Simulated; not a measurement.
**H3NSi: density, localisation and related maps**

Input

```
crystal:
  periodic: [false, false, false]
  atoms:
    - symbol: N
      position_ang: [0.646325, -0.384740, -1.067319]
    - symbol: Si
      position_ang: [-0.031419, -0.040994, 0.332318]
    - symbol: H
      position_ang: [0.093669, -0.697175, -1.855340]
    - symbol: H
      position_ang: [-1.466657, -0.101665, 0.728839]
    - symbol: H
      position_ang: [0.840602, 0.408874, 1.435792]
basis:
  gaussian:
    orbitals: def2-TZVPD
magnetization:
  spin_polarized: false
  initial_magnetization: 0
hamiltonian:
  xc: {name: PBE0}
output: {forces: true, orbitals: {seedname: orbitals}}
```

Command:

```sh
dft run input.yaml --threads 1 --pin off --max-ram 2610MiB --events-out events.jsonl --progress --plain --runs-dir runs
```

Geometry: PBE0-D4/def2-TZVP.

Level of theory: isolated molecule in a Gaussian basis; Kohn-Sham density functional theory, functional PBE0.

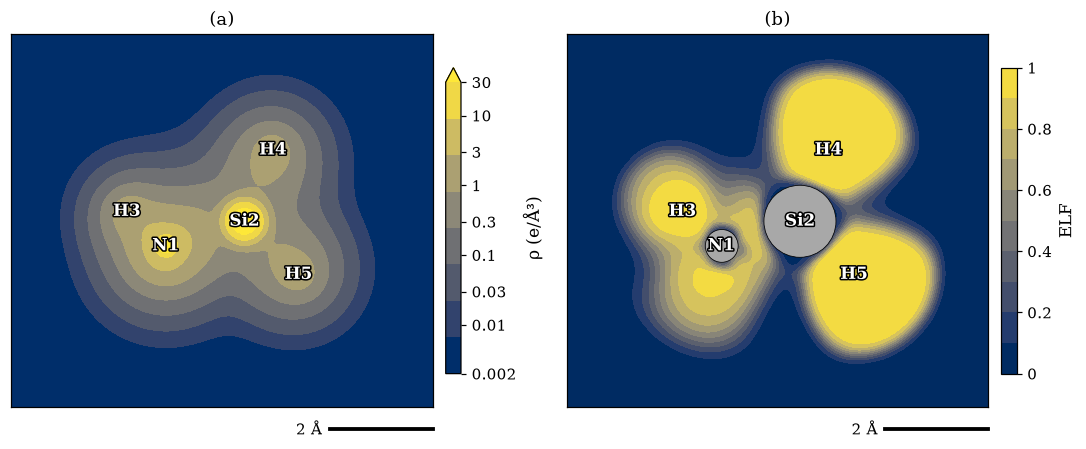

Figure 1. (a) total electron density; (b) ELF on the molecular plane. Grey discs cover the atomic cores in the ELF map.

What does the map show?

Answer. The plane passes through N, Si and H nuclei.
Si–N (1.59 Å): the density is about 1.4 e/Å³ at the midpoint; the ELF peaks at about 0.90 between the atoms; a short, strongly polar bond.
N–H (1.01 Å): the density is about 2.8 e/Å³ at the midpoint; the ELF climbs to about 1 towards the hydrogen, as it does in any bond to H (a covalent bond by its length).
Si–H (1.48 Å): the density is about 0.84 e/Å³ at the midpoint; the ELF climbs to about 1 towards the hydrogen.
The ELF also peaks beside N1, away from the bonds: lone-pair regions.

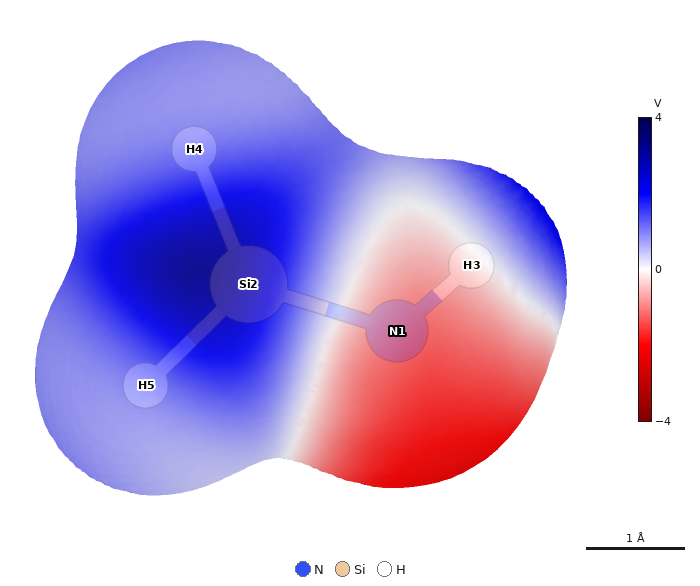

Figure 2. The molecular electrostatic potential painted on the density surface at 0.004 e/bohr³, seen across its widest extent; red is negative and blue positive.

Which sites attract a positive test charge, and which a negative one?

Answer. A positive charge is drawn to the negative regions and a negative charge to the positive ones. The most negative region (about −2.3 V, or −53 kcal/mol for a unit charge) lies over N1, the most positive (about +3.1 V, or +71 kcal/mol for a unit charge) over Si2. N1 is a likely acceptor of a hydrogen bond.

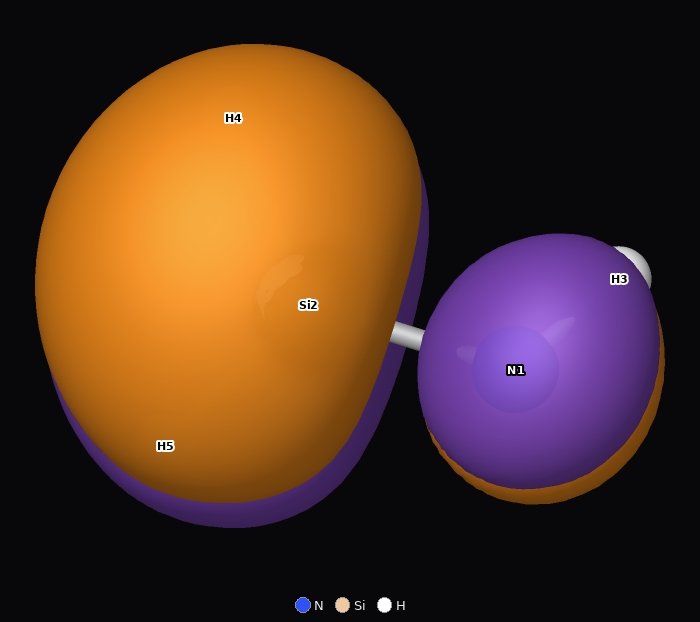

Figure 3. The LUMO at ±0.08 Å⁻³ᐟ² (orange and purple are the two phases), seen across its widest extent.

Where does this orbital lie, and at what energy?

Answer. By Hirshfeld shares it lies mainly on Si2 (about 65 %), N1 (about 20 %) and H4 (about 5 %); it changes sign across the molecular plane (π type); π-antibonding (a node) across N1–Si2. Its energy is −1.76 eV.

Run time: the run behind this (5 atoms in its input) took 2.1 s of wall time on one thread of Arm Neoverse V1. The host was shared with other jobs. The program was a development build.
